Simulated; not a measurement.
**Kohn anomalies in NiTe2 (P-3m1)**

Does NiTe2 (P-3m1) have a Kohn anomaly or a soft branch that a wide smearing hides? The first relaxation steps of the session are not shown, so no cell shown is the starting entry, unless a step says so.

Calculated with an electronic-structure code; DFT PBEsol, scalar-relativistic, plane waves, PAW; PAW set soft_1.

## 1. The cell after earlier relaxation steps

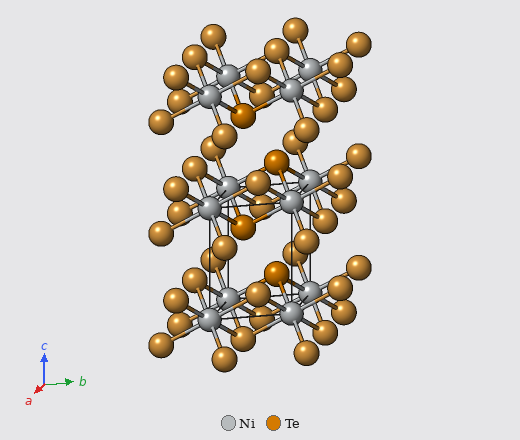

Start, viewed slightly off an axis; nickel light grey, tellurium orange. 1×1×2 cells are drawn. Some periodic images of atoms are drawn too.

Coordinates:

```cif
data_structure
_symmetry_space_group_name_H-M 'P-3m1'
_symmetry_Int_Tables_number 164
_cell_length_a 3.8368
_cell_length_b 3.8368
_cell_length_c 5.1321
_cell_angle_alpha 90.000
_cell_angle_beta 90.000
_cell_angle_gamma 120.000
_cell_volume 65.43
loop_
_atom_site_label
_atom_site_type_symbol
_atom_site_symmetry_multiplicity
_atom_site_Wyckoff_symbol
_atom_site_fract_x
_atom_site_fract_y
_atom_site_fract_z
_atom_site_occupancy
Ni1 Ni 1 a 0.00000 0.00000 0.00000 1
Te1 Te 2 d 0.33333 0.66667 0.25151 1
```

## 2. Relaxing tightly for phonons

Residual forces and stress shift phonon frequencies, so the cell is relaxed again, with tight thresholds and the mesh and smearing of this input. Earlier relaxation steps are not shown.

input.yaml reads:

```yaml
crystal:
  lattice:
    - [3.8367922834, 0.0, 0.0]
    - [-1.9183961417, 3.3227595865, 0.0]
    - [0.0, 0.0, 5.132054165]
  atoms:
    - { symbol: Ni, position: [0.0, 0.0, 0.0] }
    - { symbol: Te, position: [0.3333333333, 0.6666666667, 0.2515129365] }
    - { symbol: Te, position: [0.6666666667, 0.3333333333, 0.7484870635] }
kpoints:
  mp_grid: { grid: [9, 9, 6] }
hamiltonian:
  xc: pbesol
  pseudopotentials: { kind: paw, paw: { folder: soft_1 }, xc_functional: pbe }
scf:
  occupations: { method: methfessel_paxton, width: 0.2 }
output:
  forces: true
  stress: true
  eigenvalues: true
relax:
  adjacent_minimum: "off"
  f_tol: 0.001
  max_steps: 60
  cell: { stress_tol: 0.01 }
```

The run is started by

```bash
$ dft run input.yaml --threads 4 --pin off --max-ram 12288MiB --backend cpu --events-out ev --progress --plain --runs-dir out
```

Numbers of over 12 decimals in the logs are rounded to 6 here.

What it wrote:

```text
[the first part of the log is left out]
  E_paw        = -10808.826160  (= ΣΔE_a)
  E_vpaw       = -1388.639007  (= ΣTr[D̂ρ^β])
  E_aug_tail   = 0.001086  (compensation charges beyond the density's cutoff)
  E_ewald      = -5833.718591
  E_core_change = 0.946912  (= ΣΔE_core)
  E_smearing   = 0.000209  (= −TS)
  E_closure    = 0.000000  (closes the sum)
  Σ components = -19608.960487   (vs F -19608.960487, Δ=0.00e0)
--- Forces (eV/Å), atoms counted from 1 ---
  atom   1  Ni     0.00000000     0.00000000     0.00000000
  atom   2  Te    -0.00000000     0.00000000     0.00004441
  atom   3  Te     0.00000000    -0.00000000    -0.00004441
  max |Σ_I F_I| component: 1.85e-17 eV/Å
--- Stress (GPa, compression-positive) ---
        0.001256      -0.000000      -0.000000
       -0.000000       0.001256      -0.000000
       -0.000000      -0.000000      -0.001462
  P = ⅓ Tr σ = 0.0003 GPa (0.003 kbar)
--- Band table (eV; the first three rows and the last of 62) ---
  k-point 0: bands = ["-90.3453", "-50.9203", "-50.9203", "-50.8674", "-24.3642", "-24.3642", "-24.3608", "-24.3557", "-24.3350", "-24.3350", "-24.3198", "-24.3198", "-24.3190", "-24.3190", "-1.2228", "2.4935", "6.5635", "9.0969", "9.0969", "10.6584", "10.6584", "11.1746", "13.1474", "13.1474", "13.7627", "13.7627", "15.4417", "16.2330", "18.3934", "19.3411"]
  k-point 1: bands = ["-90.3453", "-50.9203", "-50.9203", "-50.8674", "-24.3628", "-24.3628", "-24.3605", "-24.3560", "-24.3381", "-24.3381", "-24.3202", "-24.3202", "-24.3170", "-24.3170", "-1.0849", "1.9903", "7.2640", "9.1271", "9.1271", "10.6532", "10.6532", "11.1791", "12.9263", "12.9263", "14.0307", "14.0307", "14.7175", "16.4226", "18.6411", "18.9679"]
  k-point 2: bands = ["-90.3453", "-50.9203", "-50.9203", "-50.8674", "-24.3595", "-24.3588", "-24.3588", "-24.3569", "-24.3447", "-24.3447", "-24.3197", "-24.3197", "-24.3148", "-24.3148", "-0.6899", "1.0616", "8.7183", "9.1900", "9.1900", "10.6443", "10.6443", "11.1827", "12.6449", "12.6449", "13.2471", "14.4224", "14.4224", "16.9723", "18.4001", "18.4001"]
  k-point 61: bands = ["-90.3453", "-50.9208", "-50.9208", "-50.8674", "-24.3641", "-24.3641", "-24.3516", "-24.3514", "-24.3410", "-24.3410", "-24.3162", "-24.3154", "-24.3154", "-24.3141", "1.6337", "1.6337", "7.1346", "7.1346", "7.5980", "8.7782", "10.3088", "10.3088", "10.8116", "11.0908", "11.0908", "15.2473", "15.2473", "19.9844", "19.9844", "20.3157"]
--- Relaxed structure (5 steps of the walk, 5 accepted, 1 SCFs on fresh bases) ---
  F+E_penalty+E_count = -19608.96048719 eV   max|allowed force component| = 4.441e-5 eV/Å   (the final SCF, on the basis selected at the relaxed cell)
  cell:  # Å, volume = 65.4186 Å³
    - [3.835883, 0.0, 0]
    - [-1.917942, 3.321972, 0]
    - [0, 0, 5.133807]
  atoms:
    - { symbol: Ni, position: [0, 0, 0.0] }
    - { symbol: Te, position: [0.333333, 0.666667, 0.251437] }
    - { symbol: Te, position: [0.666667, 0.333333, 0.748563] }
```

It took 8.1 s on 4 threads of Intel Xeon Platinum 8488C (Sapphire Rapids), shared host; peak memory 0.53 GiB; 29 s of CPU time.

This run has no spin polarisation, although Ni can carry a moment.

Little changed from the start: no atom moved by 0.005 Å and no cell edge by 0.1 %.

Numbers from this step:

```
pressure          : 3.50e-4 GPa
volume per atom   : 21.81 Å³/atom
metallic on mesh  : yes
gap on the k-mesh : 0 eV
```

The largest force is now 4.4e-5 eV/Å and the largest stress component 0.0015 GPa, small enough for phonons.

## 3. Wavevectors along a line: Fermi–Dirac smearing of 0.1 eV

Each wavevector is solved by itself, so no interpolation smooths a dip of the branch.

input.yaml reads:

```yaml
crystal:
  lattice:
    - [3.835883275, 0.0, 0.0]
    - [-1.9179416375, 3.3219723621, 0.0]
    - [0.0, 0.0, 5.1338068861]
  atoms:
    - { symbol: Ni, position: [0.0, 0.0, 0.0] }
    - { symbol: Te, position: [0.3333333333, 0.6666666667, 0.2514370176] }
    - { symbol: Te, position: [0.6666666667, 0.3333333333, 0.7485629824] }
kpoints:
  mp_grid: { grid: [12, 12, 9] }
hamiltonian:
  xc: pbesol
  pseudopotentials: { kind: paw, paw: { folder: soft_1 }, xc_functional: pbe }
scf:
  occupations: { method: fermi_dirac, width: 0.1 }
output:
  eigenvalues: true
phonons:
  method: dfpt
  qpoints:
    - [0, 0, 0]
    - [0.083333333, 0.0, 0.0]
    - [0.166666667, 0.0, 0.0]
    - [0.25, 0.0, 0.0]
    - [0.333333333, 0.0, 0.0]
    - [0.416666667, 0.0, 0.0]
    - [0.5, 0.0, 0.0]
```

What it wrote:

```text
The run solves and reports these wavevectors of phonons.qpoints, in the list's order, at another value: [0.083333333, 0.0, 0.0] as [0.083333, 0.0, 0.0], [0.166666667, 0.0, 0.0] as [0.166667, 0.0, 0.0], [0.333333333, 0.0, 0.0] as [0.333333, 0.0, 0.0], [0.416666667, 0.0, 0.0] as [0.416667, 0.0, 0.0].
[...]
Crystal: 3 atoms, lattice volume = 65.419 Å³
Basis set: ecut = 420 eV, 1277 PW (Γ), exchange–correlation on 54×54×72 points (8 copies of the dense FFT grid, shifted against one another)
Bands: 30, of which v1, the nominal top of the filled ones, is band 25 counted from 1 (24 counted from 0)
Symmetry: 12 space group operations
k-points: 143 of 1296
[...]
SCF iter   1: F=—  HF=-19612.837261 eV  |F-HF|=—  |Δ(HF+E_count)|=         —  Δρ=1.90e-1  dr2=2.49e1  ethr=3.10e-3  ⟨swp⟩=7.2  Hψ=19654  notcnv=0
[...]
SCF iter  17: F=-19608.991814 eV  HF=-19608.991814 eV  |F-HF|=7.28e-12  |Δ(HF+E_count)|=  3.64e-12  Δρ=2.91e-8  dr2=6.27e-13  ethr=1.00e-12  ⟨swp⟩=6.2  Hψ=18987  notcnv=0
SCF 1 converged in 17 iterations: F = -19608.991814 eV  dr2 = 6.27e-13
[...]
NSCF: frozen V_eff on 143 k-points
[...]
DFPT response loops at q = (0, 0, 0) (fractional): preconditioner auto → Kerker (q_TF=auto, 2.609 Å⁻¹) (partly filled bands, converged f_vac=0.008); β = 1.00, the filter's whole step (`scf.mixing.beta` (0.50) is not read by the response loops under this deck's `scf.mixing.preconditioner`; to damp them name `kerker` or `kerker_dos`, under which they read `scf.mixing.beta`, and type it under 1.00, their step now; both keys bind the ground state too); Broyden in place of MSR1
[...]
SCF converged after 17 iterations
Free energy (F): -19608.991814 eV
[...]
Internal energy: -19608.939255 eV  (E = F + TS)
E sigma→0 (E₀):  -19608.965534 eV
Entropy (-TS):   -0.052559 eV (-17.520 meV/atom)
Fermi energy:    12.899218 eV
[...]
--- Band table (eV; the first three rows and the last of 143) ---
  k-point 0: bands = [... 21 lower, 11.1797, 13.1469, 13.1469, 13.7633, 13.7633, 15.4393, 16.2325, 18.3943, ... 1 higher]
  k-point 1: bands = [... 21 lower, 11.1819, 13.0286, 13.0286, 13.9029, 13.9029, 15.0930, 16.3154, 18.5227, ... 1 higher]
  k-point 2: bands = [... 21 lower, 11.1863, 12.8217, 12.8217, 14.1684, 14.1684, 14.2585, 16.5710, 18.7627, ... 1 higher]
  k-point 142: bands = [... 21 lower, 10.3020, 10.8164, 11.0977, 11.0977, 15.1366, 15.1366, 19.9094, 20.0975, ... 1 higher]
--- Phonons (Γ-DFPT): 4 representative perturbations + reference (Σ response iterations 14) ---
  ASR residual: 1.198e-4 → 0.000e0 eV/Å²; symmetrization residual: 3.339e-6 eV/Å²
  ASR residual per site (eV/Å²): 1.20e-4 4.69e-5 4.69e-5
  Γ frequencies (cm⁻¹): 0.00 0.00 0.00 88.13 88.13 146.19 208.38 223.87 223.87
  non-analytic LO–TO correction: not included (Born effective charges unavailable; polar crystals: no LO–TO splitting at Γ)
--- Phonons (arbitrary-q DFPT): 7 explicit q-points ---
  q = [0, 0, 0] (of the zone-centre solve; hermiticity 7.59e-7, symmetrization 4.16e-12): 0.00 0.00 0.00 88.13 88.13 146.19 208.38 223.87 223.87
  q = [0.083333, 0, 0] (4 solved perturbations in 3996 linear systems a pass and spin channel, the states on 1296 of 1296 k-point pairs; hermiticity 5.34e-7, symmetrization 5.50e-11): 15.42 19.60 34.85 87.95 91.37 144.76 206.67 222.86 223.42
[...]
sum rule: each row above includes the acoustic sum rule's correction from the zone centre's row sums; it moved no ω² by more than (0.75 cm⁻¹)²
```

Elapsed: 14 min, on 4 threads; peak memory 5.9 GiB.

In the SCF lines HF is the Harris–Foulkes energy and dr2 the Hartree energy of the density residual, in eV; the loop may stop once dr2 is under the threshold and the program's other checks hold. Hψ counts applications of the Hamiltonian.

Each wavevector solved by linear response. Frequency against |q| along the line; 7 of 9 lines:

| \|q\| along the line (Å⁻¹) | mode 1 (cm⁻¹) | mode 2 (cm⁻¹) | mode 3 (cm⁻¹) | mode 4 (cm⁻¹) | mode 5 (cm⁻¹) | mode 6 (cm⁻¹) | mode 7 (cm⁻¹) |
| --- | --- | --- | --- | --- | --- | --- | --- |
| 0.000 | 0 | 0 | 0 | 88.1 | 88.1 | 146 | 208 |
| 0.158 | 15.4 | 19.6 | 34.9 | 88.0 | 91.4 | 145 | 207 |
| 0.315 | 31.8 | 38.0 | 67.0 | 91.6 | 106 | 142 | 203 |
| 0.473 | 48.3 | 54.8 | 91.3 | 97.5 | 117 | 139 | 201 |
| 0.630 | 64.0 | 69.2 | 102 | 102 | 122 | 138 | 200 |
| 0.788 | 78.5 | 80.0 | 99.9 | 102 | 121 | 139 | 199 |
| 0.946 | 84.3 | 88.8 | 93.1 | 101 | 118 | 141 | 199 |

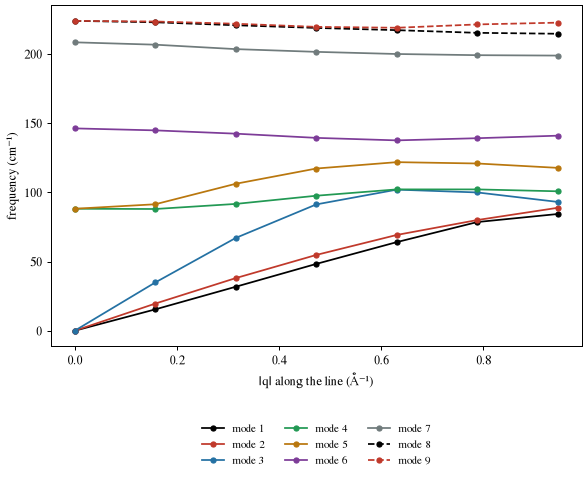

Frequency, plotted against |q| along the line.

## 4. Phonons along a line: Fermi–Dirac smearing of 0.25 eV

Each wavevector is solved by itself, so no interpolation smooths a dip of the branch.

input.yaml, as its differences from that of step 3:

```diff
@@ -15,3 +15,3 @@
 scf:
-  occupations: { method: fermi_dirac, width: 0.1 }
+  occupations: { method: fermi_dirac, width: 0.25 }
 output:
```

Wider smearing eases the sum over k-points of a metal but moves the result away from its zero-temperature value.

What it wrote:

```text
band count auto-derived: 32 (N_el = 50.0; filled up to band 25; 30 by the electrons, moments and atoms)
[...]
Crystal: 3 atoms, lattice volume = 65.419 Å³
Basis set: ecut = 420 eV, 1277 PW (Γ), exchange–correlation on 54×54×72 points (8 copies of the dense FFT grid, shifted against one another)
Bands: 32, of which v1, the nominal top of the filled ones, is band 25 counted from 1 (24 counted from 0)
Symmetry: 12 space group operations
k-points: 143 of 1296
[...]
SCF iter   1: F=—  HF=-19612.963179 eV  |F-HF|=—  |Δ(HF+E_count)|=         —  Δρ=1.90e-1  dr2=2.49e1  ethr=3.10e-3  ⟨swp⟩=8.5  Hψ=22246  notcnv=0
[...]
SCF iter  16: F=-19609.131391 eV  HF=-19609.131391 eV  |F-HF|=0.00e0  |Δ(HF+E_count)|=  7.28e-12  Δρ=8.44e-8  dr2=5.84e-12  ethr=1.00e-12  ⟨swp⟩=7.0  Hψ=25509  notcnv=0
SCF 1 converged in 16 iterations: F = -19609.131391 eV  dr2 = 5.84e-12
[...]
WARN: eigensolver did not converge (k=0): 1 band(s) unlocked after 20 sweeps at ethr=2.17e-12 eV (storage-precision floor; scheduled 1.00e-12 eV) (lowest unlocked band 31, counted from 0; max residual 8.21e-5 eV among the unlocked bands, 8.21e-5 eV over every band; other slots of this pass that fall short are told together in one closing line; warning suppressed until the next SCF loop or pass starts)
WARN: eigensolver did not converge in 5 slots of this pass, the one above among them; of largest residual over every band (k=50): 1 band(s) unlocked (lowest unlocked band 31, counted from 0; max residual 4.71e-3 eV among the unlocked bands, 4.71e-3 eV over every band); of lowest unlocked band (k=0): band 31
[...]
SCF converged after 16 iterations
Free energy (F): -19609.131391 eV
[...]
Internal energy: -19608.792573 eV  (E = F + TS)
E sigma→0 (E₀):  -19608.961982 eV
Entropy (-TS):   -0.338819 eV (-112.940 meV/atom)
Fermi energy:    12.878207 eV
[...]
--- Band table (eV; the first three rows and the last of 143) ---
  k-point 0: bands = [... 21 lower, 11.1736, 13.1458, 13.1458, 13.7614, 13.7614, 15.4416, 16.2333, 18.3919, ... 3 higher]
  k-point 1: bands = [... 21 lower, 11.1758, 13.0277, 13.0277, 13.9009, 13.9009, 15.0953, 16.3159, 18.5203, ... 3 higher]
  k-point 2: bands = [... 21 lower, 11.1807, 12.8213, 12.8213, 14.1663, 14.1663, 14.2605, 16.5711, 18.7604, ... 3 higher]
  k-point 142: bands = [... 21 lower, 10.2957, 10.8094, 11.0879, 11.0879, 15.1370, 15.1370, 19.9074, 20.0976, ... 3 higher]
[...]
ASR residual: 7.868e-5 → 0.000e0 eV/Å²; symmetrization residual: 3.434e-6 eV/Å²
  ASR residual per site (eV/Å²): 2.29e-5 7.87e-5 7.87e-5
  Γ frequencies (cm⁻¹): 0.00 0.00 0.00 89.56 89.56 145.61 204.46 219.94 219.94
[...]
--- Phonons (arbitrary-q DFPT): 7 explicit q-points ---
[...]
```

Wall time 17 min (4 threads); peak memory 6.2 GiB; 66 min of CPU time.

Each wavevector solved by linear response. Table of frequency by |q| along the line; 7 of 9 lines:

| \|q\| along the line (Å⁻¹) | mode 1 (cm⁻¹) | mode 2 (cm⁻¹) | mode 3 (cm⁻¹) | mode 4 (cm⁻¹) | mode 5 (cm⁻¹) | mode 6 (cm⁻¹) | mode 7 (cm⁻¹) |
| --- | --- | --- | --- | --- | --- | --- | --- |
| 0.000 | 0 | 0 | 0 | 89.6 | 89.6 | 146 | 204 |
| 0.158 | 15.3 | 19.4 | 34.4 | 90.5 | 93.9 | 144 | 203 |
| 0.315 | 31.4 | 37.5 | 65.8 | 93.3 | 106 | 141 | 199 |
| 0.473 | 47.8 | 53.8 | 89.9 | 97.3 | 116 | 138 | 197 |
| 0.630 | 63.4 | 67.8 | 100 | 101 | 119 | 136 | 195 |
| 0.788 | 77.7 | 78.5 | 99.2 | 99.8 | 118 | 138 | 195 |
| 0.946 | 83.2 | 88.7 | 91.7 | 98.4 | 116 | 140 | 195 |

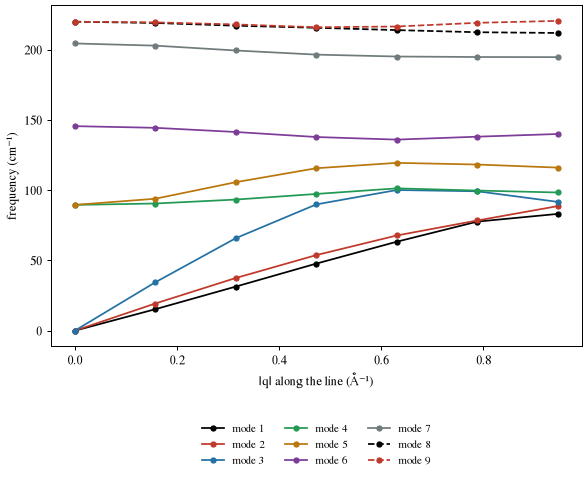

Frequency, plotted against |q| along the line.

Against step 3 (now smearing width 0.25 eV), the free energy moves by -46.5 meV an atom.

[end of part 1 of 2]

[Logs are printed without paths, hosts, clocks, repeated set-up lines and the standing remarks that a program may print on its own settings, such as how far it seeks lower states.]

[Hosts, paths, dates, database ids (printed as entryN), source tags and the programs' standing remarks are cut or masked in the printed files.]
